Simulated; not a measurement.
# Short-range order in amorphous As₄Se₃

Amorphous As₄Se₃ at 4.89 g/cm³. 105 atoms were held at 1600 K for 1.5 ps with the machine-learned potential MACE-MP-0b2 and cooled to 300 K within 9.9 ps, a quench that leaves the atoms little time to order. After that cell and atoms were relaxed with LDA, which took the density from 4.45 to 4.89 g/cm³. g(r) compares the number of pairs at each distance with that of a uniform spread of atoms, here smoothed by 0.07 Å.

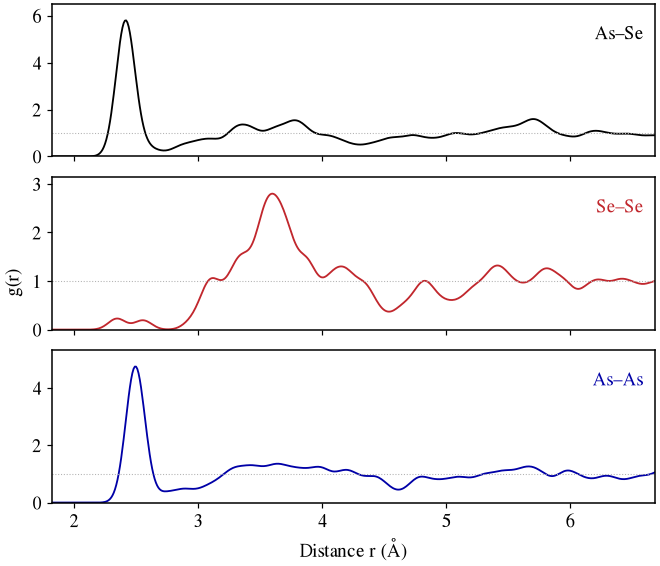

g(r) of As–Se peaks at 2.4 Å. Counted to 2.7 Å, an As atom has 1.4 Se neighbours on average. The curves end at 6.7 Å, half the width of the periodic box.

Unless a measurement is named, the values are calculated.

Measured cost: 27 min on 16 threads of Arm Neoverse V2, shared host (cell relaxation, LDA, As4Se3, 105 atoms, k-mesh 1×1×1, cutoff 420 eV).
